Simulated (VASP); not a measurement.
# InSb in VASP: how settings move the PBEsol relaxation

The PBEsol relaxation of InSb built on the CsCl prototype is repeated with altered inputs. Which of them can be trusted? This is a trial cell built on a prototype, not taken from a measured structure, and it needn't be the compound's ground state.

Program: VASP 6.6.1. PAW datasets, plane waves. The structure was generated, not taken from experiment, and needn't be the ground state; spin polarisation is off.

### 1 The cell

The cell comes from an earlier relaxation with PBE in another program.

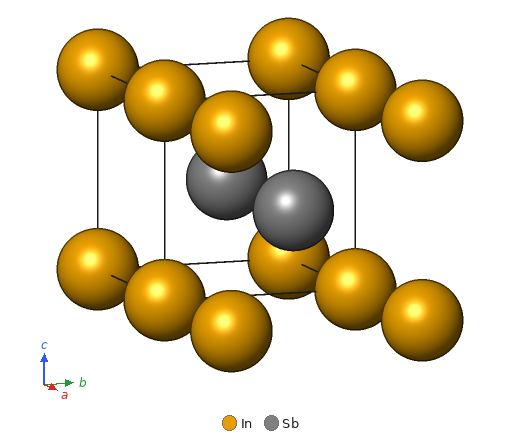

The cell seen slightly off an axis (indium amber, antimony grey). 2×1×1 cells are drawn.

Coordinates:

```xyz
2
Lattice="3.7989 0.0000 0.0000 0.0000 3.7989 0.0000 0.0000 0.0000 3.7989" Properties=species:S:1:pos:R:3 pbc="T T T"
In    0.0000    0.0000    0.0000
Sb    1.8995    1.8995    1.8995
```

The PBEsol run on sound settings gave: energy (σ→0) -7.3861 eV, final volume 25.810 Å³/atom.

### 2 Try 1

Contents of INCAR:

```
ENCUT = 600.000000
SIGMA = 0.020000
EDIFF = 1.00e-07
EDIFFG = -5.00e-03
GGA = PS
PREC = Accurate
IBRION = 2
ISMEAR = -1
NBANDS = 16
NELM = 120
NSW = 40
LASPH = .TRUE.
LCHARG = .FALSE.
LWAVE = .FALSE.
LREAL = .FALSE.
ISIF = 2
MAXMIX = 5
NELMDL = -12
```

Contents of KPOINTS:

```
KPOINTS created by Atomic Simulation Environment
0
Gamma
6 6 6
0 0 0
```

Contents of POSCAR:

```
In Sb
 1.0000000000000000
     3.7989045434132893   -0.0000000000000000    0.0000000000000000
    -0.0000000000000000    3.7989045434132893    0.0000000000000000
     0.0000000000000000    0.0000000000000000    3.7989045434132893
 In  Sb
   1   1
Cartesian
 -0.0000000000000000  0.0000000000000000  0.0000000000000000
  1.8994522717066447  1.8994522717066447  1.8994522717066447
```

The run uses the recommended PBE PAW datasets (18 valence electrons a neutral cell).

On the command line:

```console
$ mpirun -np 1 vasp_std
```

Standard output, without the iteration lines:

```text
POSCAR found type information on POSCAR InSb
 POSCAR found :  2 types and       2 ions
 -----------------------------------------------------------------------------
|                                                                             |
|                                                                             |
|     You enforced a specific xc type in the INCAR file but a different       |
|     I HOPE YOU KNOW WHAT YOU ARE DOING!                                     |
|                                                                             |
 -----------------------------------------------------------------------------

 LDA part: xc-table for (Slater+PW92), standard interpolation
 POSCAR, INCAR and KPOINTS ok, starting setup
 FFT: planning ... GRIDC
 FFT: planning ... GRID_SOFT
 FFT: planning ... GRID
 WAVECAR not read
 entering main loop
 curvature:   0.00 expect dE= 0.000E+00 dE for cont linesearch  0.000E+00
 search vector abs. value=  0.100E-09
 reached required accuracy - stopping structural energy minimisation
```

OSZICAR:

```text
N       E                     dE             d eps       ncg     rms          rms(c)
DAV:   1     0.115550123609E+03    0.11555E+03   -0.86970E+03   640   0.132E+03
DAV:   2    -0.672757556074E+00   -0.11622E+03   -0.11227E+03   720   0.311E+02
DAV:   3    -0.723199829178E+01   -0.65592E+01   -0.65186E+01   792   0.713E+01
DAV:   4    -0.739949649059E+01   -0.16750E+00   -0.16746E+00   864   0.121E+01
DAV:   5    -0.740695289137E+01   -0.74564E-02   -0.74563E-02   928   0.207E+00
DAV:   6    -0.740707923693E+01   -0.12635E-03   -0.12635E-03   888   0.272E-01
DAV:   7    -0.740708271536E+01   -0.34784E-05   -0.34783E-05   936   0.429E-02
DAV:   8    -0.740708275246E+01   -0.37100E-07   -0.37163E-07   848   0.475E-03
DAV:   9    -0.740708275411E+01   -0.16407E-08   -0.67415E-09   672   0.781E-04
DAV:  10    -0.740708275338E+01    0.72600E-09   -0.21431E-09   624   0.435E-04
DAV:  11    -0.740708275426E+01   -0.88562E-09   -0.10442E-09   528   0.322E-04
DAV:  12    -0.740708275450E+01   -0.23215E-09   -0.58240E-10   480   0.220E-04    0.259E+00
DAV:  13    -0.736420617223E+01    0.42877E-01   -0.69825E-02   792   0.459E+00    0.142E+00
DAV:  14    -0.735649720403E+01    0.77090E-02   -0.20275E-02   840   0.195E+00    0.314E-01
DAV:  15    -0.735572247514E+01    0.77473E-03   -0.19597E-03   792   0.626E-01    0.986E-02
DAV:  16    -0.735571354426E+01    0.89309E-05   -0.14443E-04   888   0.119E-01    0.425E-02
DAV:  17    -0.735570973385E+01    0.38104E-05   -0.11268E-05   856   0.445E-02    0.164E-02
DAV:  18    -0.735570957800E+01    0.15585E-06   -0.72960E-07   832   0.951E-03    0.107E-02
DAV:  19    -0.735570926491E+01    0.31309E-06   -0.95986E-08   536   0.415E-03    0.258E-04
DAV:  20    -0.735570924570E+01    0.19210E-07   -0.19726E-08   416   0.219E-03
   1 F= -.73557092E+01 E0= -.73544008E+01  d E =-.735571E+01
```

OUTCAR, selected sections:

```text
k-points           NKPTS =     20   k-points in BZ     NKDIM =     20   number of bands    NBANDS=     16

   NELECT =      18.0000    total number of electrons

   dimension x,y,z NGX =    30 NGY =   30 NGZ =   30
   dimension x,y,z NGXF=    60 NGYF=   60 NGZF=   60

  energy-cutoff  :      600.00
  volume of cell :       54.82
      direct lattice vectors                 reciprocal lattice vectors
     3.798904543  0.000000000  0.000000000     0.263233779  0.000000000  0.000000000
     0.000000000  3.798904543  0.000000000     0.000000000  0.263233779  0.000000000
     0.000000000  0.000000000  3.798904543     0.000000000  0.000000000  0.263233779

 k-points in reciprocal lattice and weights: KPOINTS created by Atomic Simulation Env
   0.00000000  0.00000000  0.00000000       0.005
   0.16666667  0.00000000  0.00000000       0.028
   0.33333333  0.00000000  0.00000000       0.028
   0.50000000  0.00000000  0.00000000       0.014
   0.16666667  0.16666667  0.00000000       0.056
   0.33333333  0.16666667  0.00000000       0.111
   0.50000000  0.16666667  0.00000000       0.056
   0.33333333  0.33333333  0.00000000       0.056
[... 12 more k-points ...]

 E-fermi :   7.3453

 k-point     1 :       0.0000    0.0000    0.0000
  band No.  band energies     occupation
      1      -7.0656      2.00000
      2      -7.0656      2.00000
      3      -6.9568      2.00000
      4      -6.9568      2.00000
      5      -6.9568      2.00000
      6      -3.9964      2.00000
      7       5.1867      2.00000
      8       6.7324      2.00000
      9       6.7324      2.00000
     10       6.7324      2.00000
     11      11.4512      0.00000
     12      11.4512      0.00000
     13      15.6221      0.00000
     14      15.6221      0.00000
     15      15.6221      0.00000
     16      19.4852      0.00000

 k-point     2 :       0.1667    0.0000    0.0000
  band No.  band energies     occupation
      1      -7.0638      2.00000
      2      -7.0404      2.00000
      3      -6.9684      2.00000
      4      -6.9684      2.00000
      5      -6.9562      2.00000
      6      -3.7340      2.00000
      7       3.6137      2.00000
      8       7.0404      2.00000
      9       7.0404      2.00000
     10       7.3485      0.92132
     11      11.6704      0.00000
     12      12.9999      0.00000
     13      14.3454      0.00000
     14      14.4307      0.00000
     15      14.4307      0.00000
     16      17.6741      0.00000

 k-point     3 :       0.3333    0.0000    0.0000
  band No.  band energies     occupation
      1      -7.0601      2.00000
      2      -6.9915      2.00000
      3      -6.9915      2.00000
      4      -6.9903      2.00000
      5      -6.9549      2.00000
      6      -3.0147      2.00000
      7       1.4549      2.00000
      8       7.8762      0.00000
      9       7.8762      0.00000
     10       8.2812      0.00000
     11      11.6496      0.00000
     12      12.3046      0.00000
     13      12.3742      0.00000
     14      12.3742      0.00000
     15      15.5543      0.00000
     16      17.0202      0.00000

[... the tables of k-points 4 to 20 left out ...]

  Total       -0.9732581     -0.9732581     -0.9732581     -0.0000000     -0.0000000      0.0000000
  in kB      -28.4422196    -28.4422196    -28.4422196     -0.0000000     -0.0000000      0.0000000
  external PRESSURE =     -28.4422196 kB  Pullay stress =       0.0000000 kB

 POSITION                                       TOTAL-FORCE (eV/Angst)
 -----------------------------------------------------------------------------------
      0.00000      0.00000      0.00000         0.000000      0.000000      0.000000
      1.89945      1.89945      1.89945         0.000000      0.000000      0.000000
 -----------------------------------------------------------------------------------
    total drift:                                0.000000     -0.000000     -0.000000

  FREE ENERGIE OF THE ION-ELECTRON SYSTEM (eV)
  ---------------------------------------------------
  free  energy   TOTEN  =        -7.3557092457 eV

  energy  without entropy=       -7.3530923859  energy(sigma->0) =       -7.35440082
```

CONTCAR

```
In Sb
   1.00000000000000
     3.7989045434132893    0.0000000000000000    0.0000000000000000
     0.0000000000000000    3.7989045434132893    0.0000000000000000
     0.0000000000000000    0.0000000000000000    3.7989045434132893
  In              Sb
     1     1
Direct
     0.0000000000000000    0.0000000000000000    0.0000000000000000
     0.5000000000000000    0.5000000000000000    0.5000000000000000

  0.00000000E+00  0.00000000E+00  0.00000000E+00
  0.00000000E+00  0.00000000E+00  0.00000000E+00
```

Run time: 28 s. Hardware: 1 MPI rank of Intel Xeon Platinum 8488C, shared host; peak memory 0.18 GiB.

Changed: ISIF = 2, MAXMIX = 5, NELMDL = -12. The run ends normally. Against the reference the energy moves by +15.9 meV/atom; the final volume goes from 25.81 to 27.41 Å³/atom.

(Continued in part 2 of 2.)
